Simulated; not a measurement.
System: CeGa₃Pd₂, space group P1, 6 atoms in the cell, a distorted cell.

Space group P1 (No. 1). a = 4.344 Å, b = 5.357 Å, c = 5.438 Å, α = 61.61°, β = 87.16°, γ = 89.63°
```csv
atom,site,symmetry,x,y,z
Pd,1a,1,0.0038,0.3339,0.3304
Pd,1a,1,0.9998,0.6840,0.6656
Ce,1a,1,0.9563,0.0000,0.0017
Ga,1a,1,0.5074,0.9947,0.5062
Ga,1a,1,0.4939,0.4872,0.0124
Ga,1a,1,0.5025,0.4953,0.5188
```

Level of theory: DFT with PBE, PAW plane waves, spin-polarised, 4×4×4 k mesh, 420 eV cutoff, Gaussian smearing of 0.012 eV.

What does the calculation give for the electronic structure?

It is a metal. The density of states at the Fermi level isn't well fixed here: it changes fast, and within 0.3 eV it runs from 3.8 to 14 per eV and cell. The two spin channels differ: the cell has a net moment of 0.9 μB, with spin up in the majority. Over the range shown, the centre of the Ce 4f weight lies 0.4 eV above the Fermi level, and about 10 % of the shell is filled. The centres of the two spins are 0.5 eV apart (the exchange splitting).

The run may have settled in a state above the lowest, so this need not be the ground state.

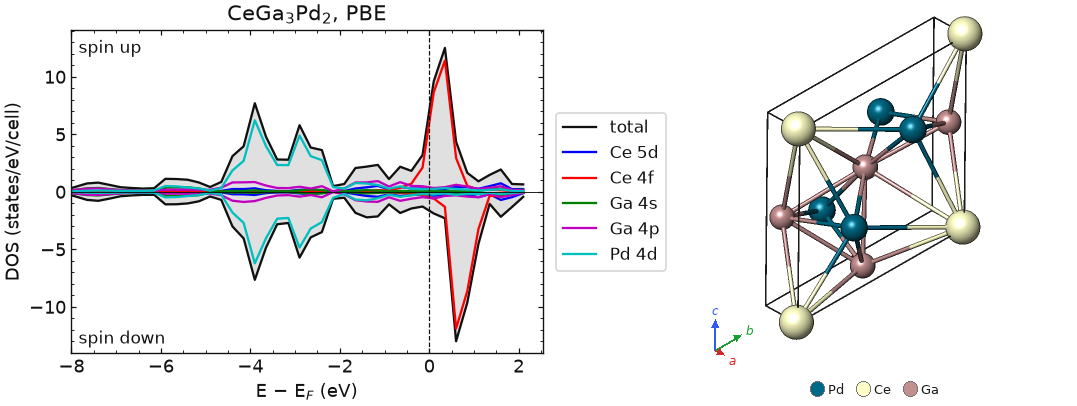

Density of states, beside the structure. Energies are counted from the Fermi level. The partial curves are projected on Löwdin-orthogonalised atomic shells. Spin-down states are drawn negative.

Time and hardware: the run behind this (6 atoms in its input) took 2.6 min of wall time on one thread (processor not recorded). The program was a development build.
